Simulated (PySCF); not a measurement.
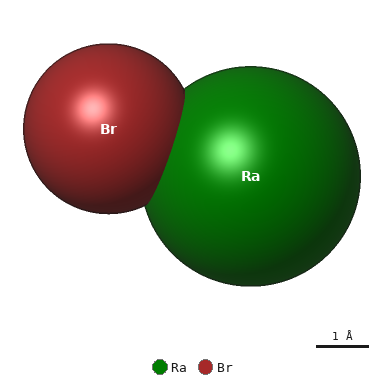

A diatomic species, drawn at its MP2/cc-pVTZ-DK/X2C (UHF) bond length. Charge 0, doublet. Singly occupied orbitals: σ↑. Program: PySCF 2.14.0; spin-free X2C-1e, Gaussian nucleus.

Give the equilibrium distance, the harmonic wavenumber and the dissociation energy to ground-configuration atoms with HSE06/cc-pVTZ-DK/X2C (UKS); M06-L/cc-pVTZ-DK/X2C (UKS); MP2/cc-pVTZ-DK/X2C (UHF); SCS-MP2/cc-pVTZ-DK/X2C (UHF); r2SCAN/cc-pVTZ-DK/X2C (UKS); r2SCANh/cc-pVTZ-DK/X2C (UKS).

The species is RaBr.

| level | r_e (Å) | ω_e (cm⁻¹) | D_e (eV) |
| --- | --- | --- | --- |
| HSE06/cc-pVTZ-DK/X2C (UKS) | 2.955 | 168 | 3.82 |
| M06-L/cc-pVTZ-DK/X2C (UKS) | 2.988 | 161 | 3.40 |
| MP2/cc-pVTZ-DK/X2C (UHF) | 2.956 | 169 | 3.79 |
| SCS-MP2/cc-pVTZ-DK/X2C (UHF) | 2.975 | 167 | 3.62 |
| r2SCAN/cc-pVTZ-DK/X2C (UKS) | 2.957 | 166 | 4.15 |
| r2SCANh/cc-pVTZ-DK/X2C (UKS) | 2.957 | 167 | 4.09 |
